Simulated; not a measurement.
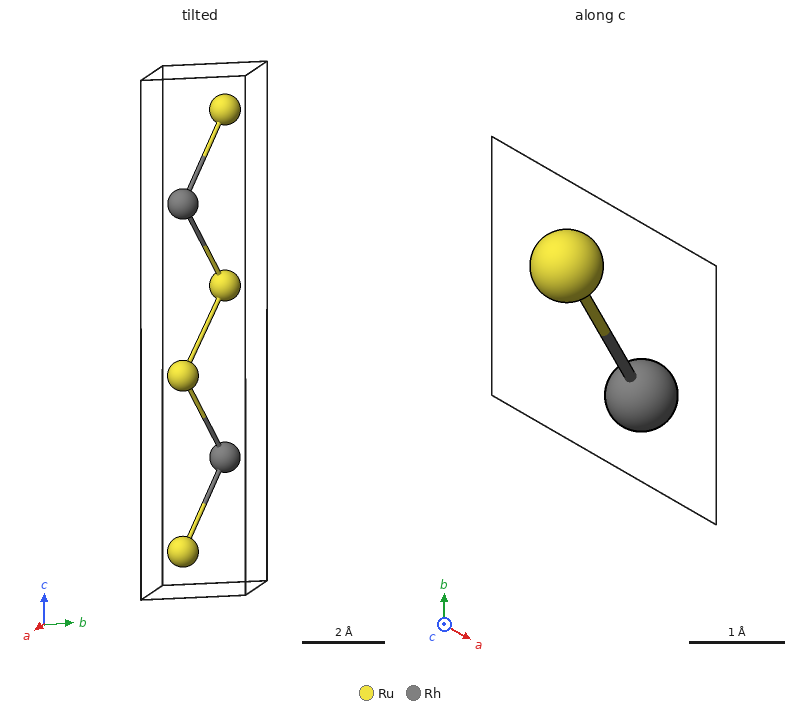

We look at a ball-and-stick model of the crystal slightly off an axis and along the c axis. The frame is the conventional unit cell; atoms at its boundary are shown with their periodic copies.

Ru₂Rh, space group P6_3/mmc (No. 194), a = 2.724 Å, b = 2.724 Å, c = 12.944 Å, α = 90.00°, β = 90.00°, γ = 120.00°. The initial geometry was a structure type filled with these elements by a generator (whether the compound takes this form wasn't checked). Earlier steps of the study, as a rule a relaxation of our own, may have changed the cell and positions, so they can lie some per cent off the listed ones. A calculation with the program used it as input.

This one geometry was computed with an electronic-structure code (DFT, plane waves, PAW) at three levels of theory: r2SCAN, LDA and PBE.

Question: Which level gives the highest pressure at this volume, and what does that say about its equilibrium volume?

Answer: Highest: PBE (0.0 GPa), which points to the largest equilibrium volume. Lowest, with the smallest volume: LDA (-16.4 GPa). Levels within 0.5 GPa of each other can't be told apart.

Question: How does the band gap change with the level of theory?

Answer: All levels give a metal.

Question: Collect the results in a table.

Answer:
| level | cutoff (eV) | k-mesh of the run's cell | gap (eV) | pressure (GPa) |
| --- | --- | --- | --- | --- |
| r2SCAN | 500 | 18×18×4 | metal | -6.5 |
| LDA | 420 | 18×18×4 | metal | -16.4 |
| PBE | 420 | 18×18×4 | metal | 0.0 |

Gaps are taken on the k-mesh, the band path or extra points of each run.

Wall time of the runs with 6 atoms in the input: LDA single point, 12 s; PBE single point, 13 s; r2SCAN single point, 18 s. They ran on 4 threads of AMD EPYC 9R45 (Zen 5). Launch command: `dft run input.yaml --threads 4 --pin off --max-ram 8192MiB --backend cpu --events-out ev --progress --plain --runs-dir out`. This isn't a like-for-like benchmark. The hosts were shared, so the times are rough. The program was a development build.
